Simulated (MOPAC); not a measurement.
Frequency calculation, with input and output: CH$_{3}$OZn (part 1 of 2)

The run: frequency calculation of CH$_{3}$OZn, multiplicity 2, SMILES C[O][Zn]. Method and program: PM6-DH+, unrestricted, dispersion DH+ (MOPAC 23.2.5).

The geometry was optimised with PM6-DH+.

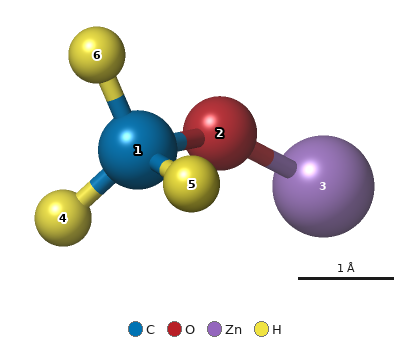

**Figure 1.** The input geometry (ball-and-stick view, seen at a tilt; atoms are numbered from 1 in the order of the input). Sticks mark near contacts.

## The input (calc.mop)
```
UHF THERMO(298,398,100) FORCE PM6-DH+ AUX(PRECISION=6) T=10M THREADS=1
job CH3OZn
C[O][Zn]
C      0.432316 +1    -0.140069 +1     0.332393 +1
O     -0.727292 +1     0.391321 +1    -0.211342 +1
Zn    -1.819904 +1     0.547389 +1    -1.418853 +1
H      0.330960 +1    -1.233065 +1     0.407044 +1
H      1.290126 +1     0.133672 +1    -0.299705 +1
H      0.520504 +1     0.315984 +1     1.333818 +1
```

Launch command:
```bash
mopac calc.mop
```

## Log
```
MOPAC v23.2.5
PM6-DH+ CALCULATION RESULTS

 *  PM6-DH+    - CORRECT DISPERSION AND HYDROGEN BOND TERMS USING PM6-DH+
 *  UHF        - UNRESTRICTED HARTREE-FOCK CALCULATION
 *  FORCE      - FORCE CALCULATION SPECIFIED
 *  THREADS=1  - MULTI-THREADING NOT USED
 *  AUX        - OUTPUT AUXILIARY INFORMATION
 *  THERMO     - THERMODYNAMIC QUANTITIES TO BE CALCULATED
UHF THERMO(298,398,100) FORCE PM6-DH+ AUX(PRECISION=6) T=10M THREADS=1
 job CH3OZn
 C[O][Zn]
   ATOM   CHEMICAL          X               Y               Z
  NUMBER   SYMBOL      (ANGSTROMS)     (ANGSTROMS)     (ANGSTROMS)

     1       C          0.43231600  *  -0.14006900  *   0.33239300  *
     2       O         -0.72729200  *   0.39132100  *  -0.21134200  *
     3      Zn         -1.81990400  *   0.54738900  *  -1.41885300  *
     4       H          0.33096000  *  -1.23306500  *   0.40704400  *
     5       H          1.29012600  *   0.13367200  *  -0.29970500  *
     6       H          0.52050400  *   0.31598400  *   1.33381800  *

          CARTESIAN COORDINATES

    NO.       ATOM           X           Y           Z

     1         C          0.4323     -0.1401      0.3324
     2         O         -0.7273      0.3913     -0.2113
     3        Zn         -1.8199      0.5474     -1.4189
     4         H          0.3310     -1.2331      0.4070
     5         H          1.2901      0.1337     -0.2997
     6         H          0.5205      0.3160      1.3338

 "Third-Generation Hydrogen-Bonding Corrections for Semiempirical QM Methods and Force Fields"

           Empirical Formula: C H3 O Zn  =     6 atoms

      MOLECULAR POINT GROUP   :   Cs

          UHF CALCULATION, NO. OF ALPHA ELECTRONS =    8
                           NO. OF BETA  ELECTRONS =    7

          *********************************************
          *                                           *
          *                 WARNING                   *
          *                                           *
          *********************************************

          Dispersion parameters missing for Zinc

          *********************************************
          *                                           *
          *              END OF WARNING               *
          *                                           *
          *********************************************

          HEAT OF FORMATION =       0.514228 KCALS/MOLE

          CARTESIAN COORDINATE DERIVATIVES

   NUMBER  ATOM         X            Y            Z

     1       C      0.006098    -0.006565    -0.006756
     2       O      0.044674     0.018815     0.015773
     3      Zn     -0.045552    -0.015996    -0.010458
     4       H     -0.002203     0.005519     0.005551
     5       H      0.007337     0.010037    -0.001843
     6       H     -0.010354    -0.011811    -0.002267

 DIPOLE           X         Y         Z       TOTAL
 POINT-CHG.    -1.605     0.510    -0.000     1.684
 HYBRID         0.134    -0.194    -0.000     0.236
 SUM           -1.471     0.316    -0.000     1.505

          GRADIENT NORM =   0.07510

          MOLECULAR WEIGHT =   96.41

          ROTATIONAL CONSTANTS IN CM(-1)

          A =    3.49116217   B =    0.13316000   C =    0.13158508

           PRINCIPAL MOMENTS OF INERTIA IN UNITS OF 10**(-40)*GRAM-CM**2

          A =        8.0182   B =      210.2189   C =      212.7350

          ORIENTATION OF MOLECULE IN FORCE CALCULATION

    NO.       ATOM         X         Y         Z

     1          C      -2.1410   -0.5169    0.0000
     2          O      -0.7544   -0.5169    0.0000
     3         Zn       0.6927    0.2462    0.0000
     4          H      -2.5044   -0.0244    0.9143
     5          H      -2.5056    0.0025   -0.8987
     6          H      -2.4327   -1.5815   -0.0156

    FIRST DERIVATIVES WILL BE USED IN THE CALCULATION OF SECOND DERIVATIVES

          ESTIMATED TIME TO COMPLETE CALCULATION =        0.28 SECONDS

    FOR POINT-GROUP Cs   THERE ARE   2 UNIQUE SYMMETRY FUNCTIONS.

 STEP:   1 TIME =     0.02 SECS, INTEGRAL =      0.02 TIME LEFT:    599.98
 STEP:   2 TIME =     0.01 SECS, INTEGRAL =      0.02 TIME LEFT:    599.97
 STEP:   3 TIME =     0.01 SECS, INTEGRAL =      0.03 TIME LEFT:    599.96
 STEP:   4 TIME =     0.01 SECS, INTEGRAL =      0.04 TIME LEFT:    599.95
 STEP:   5 TIME =     0.01 SECS, INTEGRAL =      0.05 TIME LEFT:    599.95
 STEP:   6 TIME =     0.01 SECS, INTEGRAL =      0.05 TIME LEFT:    599.94
 STEP:   7 TIME =     0.01 SECS, INTEGRAL =      0.06 TIME LEFT:    599.93
 STEP:   8 TIME =     0.01 SECS, INTEGRAL =      0.07 TIME LEFT:    599.92
 STEP:   9 TIME =     0.01 SECS, INTEGRAL =      0.08 TIME LEFT:    599.91
 STEP:  10 TIME =     0.01 SECS, INTEGRAL =      0.09 TIME LEFT:    599.91
 STEP:  11 TIME =     0.01 SECS, INTEGRAL =      0.09 TIME LEFT:    599.90
 STEP:  12 TIME =     0.01 SECS, INTEGRAL =      0.10 TIME LEFT:    599.89
 STEP:  13                       INTEGRAL =      0.10 TIME LEFT:    599.89
 STEP:  14                       INTEGRAL =      0.10 TIME LEFT:    599.89
 STEP:  15                       INTEGRAL =      0.10 TIME LEFT:    599.89
 STEP:  16 TIME =     0.01 SECS, INTEGRAL =      0.11 TIME LEFT:    599.88
 STEP:  17 TIME =     0.00 SECS, INTEGRAL =      0.11 TIME LEFT:    599.88
 STEP:  18 TIME =     0.01 SECS, INTEGRAL =      0.12 TIME LEFT:    599.88

(To convert to Hartree/Bohr^2, multiply by (10^(-21) x N x a0^2)/(4.184 x 627.51) =  0.0642)

           FORCE MATRIX IN MILLIDYNES/ANGSTROM

                  C  1       O  2      Zn  3       H  4       H  5       H  6
 ------------------------------------------------------------------------------
     C    1  10.937529
     O    2   4.486583   8.885569
    Zn    3   0.650101   2.809100   3.318411
     H    4   3.360124   0.809858   0.113526   4.150113
     H    5   3.359595   0.809775   0.121482   0.429994   4.150113
     H    6   3.333904   0.788042   0.088958   0.423194   0.423109   4.152060

          HEAT OF FORMATION =       0.514228 KCALS/MOLE

          ZERO POINT ENERGY      22.746 KCAL/MOL

           NORMAL COORDINATE ANALYSIS (Total motion = 1 Angstrom)

   Root No.       1         2         3         4         5         6         7         8

                 1 A'      1 A"      2 A'      3 A'      2 A"      4 A'      3 A"      5 A'

                  73.2      80.6     501.0    1069.2    1069.5    1220.7    1243.6    1245.6

           1   -0.0318   -0.0001    0.1761    0.0063   -0.0004    0.3525    0.0000   -0.0016
           2   -0.1080   -0.0004    0.0347    0.0701   -0.0042   -0.0065    0.0000   -0.0428
           3    0.0005   -0.0535    0.0000   -0.0040   -0.0721   -0.0001   -0.0407    0.0000
           4   -0.0469   -0.0002    0.1298   -0.0010    0.0000   -0.2944    0.0000    0.0061
           5    0.2015    0.0007    0.0900   -0.0263    0.0017   -0.0245   -0.0000   -0.0021
           6   -0.0009    0.1222   -0.0000    0.0016    0.0292    0.0002   -0.0025   -0.0000
           7    0.0184    0.0001   -0.0729   -0.0013    0.0001    0.0102   -0.0000   -0.0005
           8   -0.0217   -0.0001   -0.0302   -0.0014    0.0000    0.0062    0.0000   -0.0002
           9    0.0001   -0.0159    0.0000    0.0000    0.0008   -0.0000   -0.0001   -0.0000
          10   -0.1208   -0.0858    0.1934   -0.1774    0.3798   -0.0406   -0.1314   -0.1003
          11   -0.1682   -0.2173    0.0428   -0.1202    0.0146    0.0004   -0.2248    0.3087
          12   -0.0003    0.0329    0.0122    0.0097    0.1092   -0.1006    0.0530   -0.2193
          13   -0.1224    0.0849    0.1933   -0.2211   -0.3551   -0.0402    0.1317   -0.0999
          14   -0.1710    0.2159    0.0430   -0.1202    0.0006   -0.0009    0.2235    0.3098
          15    0.0004    0.0330   -0.0121    0.0042    0.1095    0.0995    0.0523    0.2200
          16    0.1696    0.0006    0.1842    0.4260   -0.0264   -0.1043   -0.0002    0.1532
          17   -0.1621   -0.0006    0.0305   -0.0874    0.0056    0.0676   -0.0000   -0.0628
          18    0.0024   -0.3382   -0.0001    0.0073    0.1278    0.0008    0.4264    0.0007

   Root No.       9        10        11        12

                 6 A'      4 A"      7 A'      8 A'

                1354.0    2658.1    2662.9    2733.0

           1   -0.0290   -0.0000    0.0031   -0.0190
           2   -0.0035    0.0000   -0.0484   -0.0023
           3    0.0001   -0.0555    0.0000   -0.0003
           4   -0.0418    0.0000   -0.0006   -0.0051
           5   -0.0058   -0.0000   -0.0023   -0.0003
           6   -0.0003   -0.0020   -0.0001    0.0008
           7    0.0022   -0.0000    0.0001   -0.0001
           8    0.0013    0.0000    0.0000   -0.0000
           9    0.0000   -0.0001   -0.0000   -0.0001
          10    0.2856   -0.1706   -0.0891    0.1084
          11    0.0741    0.2177    0.0887   -0.1422
          12    0.0893    0.3625    0.2108   -0.2652
          13    0.2851    0.1711   -0.0889    0.1097
          14    0.0760   -0.2185    0.0887   -0.1469
          15   -0.0878    0.3636   -0.2094    0.2605
          16    0.2929   -0.0001    0.1457    0.0975
          17   -0.1010   -0.0004    0.4357    0.3227
          18   -0.0008   -0.0290   -0.0001    0.0024

           MASS-WEIGHTED COORDINATE ANALYSIS (NORMAL COORDINATES)

   Root No.       1         2         3         4         5         6         7         8

                 1 A'      1 A"      2 A'      3 A'      2 A"      4 A'      3 A"      5 A'

                  73.2      80.6     501.0    1069.2    1069.5    1220.7    1243.6    1245.6

           1   -0.1085   -0.0005    0.5337    0.0358   -0.0024    0.7127    0.0000   -0.0093
           2   -0.3682   -0.0021    0.1052    0.3984   -0.0231   -0.0131    0.0001   -0.2471
           3    0.0017   -0.2579    0.0000   -0.0227   -0.4001   -0.0003   -0.2400    0.0001
           4   -0.1844   -0.0009    0.4540   -0.0068    0.0002   -0.6871    0.0001    0.0408
           5    0.7928    0.0040    0.3149   -0.1726    0.0108   -0.0573   -0.0001   -0.0138
           6   -0.0037    0.6801   -0.0001    0.0108    0.1868    0.0005   -0.0170   -0.0002
           7    0.1467    0.0007   -0.5155   -0.0176    0.0013    0.0479   -0.0001   -0.0064
           8   -0.1729   -0.0007   -0.2135   -0.0184    0.0004    0.0291    0.0003   -0.0026
           9    0.0008   -0.1787    0.0000    0.0001    0.0100   -0.0001   -0.0016   -0.0002
          10   -0.1193   -0.1199    0.1697   -0.2920    0.6102   -0.0238   -0.2246   -0.1676
          11   -0.1661   -0.3036    0.0376   -0.1979    0.0235    0.0002   -0.3842    0.5161
          12   -0.0003    0.0460    0.0107    0.0160    0.1754   -0.0589    0.0905   -0.3667
          13   -0.1208    0.1186    0.1697   -0.3640   -0.5706   -0.0235    0.2251   -0.1670
          14   -0.1688    0.3016    0.0377   -0.1979    0.0010   -0.0005    0.3820    0.5179
          15    0.0004    0.0461   -0.0106    0.0070    0.1760    0.0583    0.0893    0.3679
          16    0.1675    0.0009    0.1617    0.7012   -0.0425   -0.0611   -0.0003    0.2561
          17   -0.1601   -0.0008    0.0267   -0.1439    0.0089    0.0396   -0.0000   -0.1050
          18    0.0023   -0.4724   -0.0001    0.0120    0.2053    0.0005    0.7289    0.0011

   Root No.       9        10        11        12

                 6 A'      4 A"      7 A'      8 A'

                1354.0    2658.1    2662.9    2733.0
```

Run time: the MOPAC run behind this (6 atoms in its input) took 0.18 s on one thread of AMD EPYC 7R43 (Zen 3). The host was shared with other jobs, which can slow a run.
